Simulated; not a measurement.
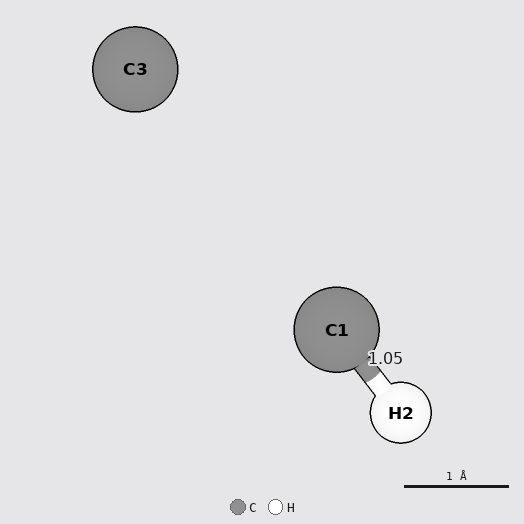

State: neutral, doublet. Geometry: a fixed input geometry, not necessarily a minimum. Basis: STO-3G. Computed at fixed atoms with the program. R, U and RO name restricted, unrestricted and restricted open-shell orbitals; core potentials come with def2 and Stuttgart sets past Kr, some runs use density fitting (about 1 meV), and each entry rests on the lowest determinant that the runs found.

```xyz
3
charge 0, multiplicity 2
C     0.0000    0.0000    0.0000
H     0.0000    0.0000   -1.0470
C     0.0000    0.0000    3.2859
```

Give total energies (hartree), correlation energies and ⟨S²⟩ of the determinant for RO-CCSD(T) (2 frozen); U-CCSD(T) (2 frozen).

```tsv
method	energy (Eh)	correlation (mEh)	⟨S²⟩
RO-CCSD(T) (2 frozen)	-75.0278	-653.1	0.75
U-CCSD(T) (2 frozen)	-75.0286	-38.3	2.75
```
